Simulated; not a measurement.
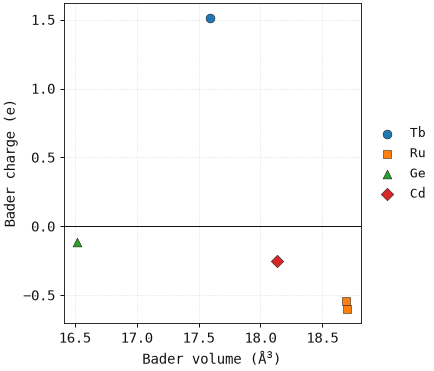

Bader charges of the atoms (positive: electrons lost), against the volumes of their basins. System: TbCdGeRu$_{2}$ (defect cell), 5 atoms in the cell. Level of theory: DFT with PBE, PAW plane waves, 5×5×4 k mesh, Fermi-Dirac smearing of 0.1 eV.

The Bader charges are Tb +1.51 e, Ge −0.12 e, Cd −0.25 e and Ru from −0.60 to −0.54 e. Summed over the cell, Tb gives up most (1.5 e) and Ru takes most (1.1 e). Ru has the largest basins, 18.7 Å³ on average, and Ge the smallest, 16.5 Å³.

The run is magnetic, with a net spin moment of 6.0 μB a cell, so time reversal doesn't pair the spinor levels. The run may have settled in a state above the lowest, so this need not be the ground state.

Cost: the run behind this (5 atoms in its input) took 3.2 min of wall time on 2 threads (processor not recorded). The program was a development build.
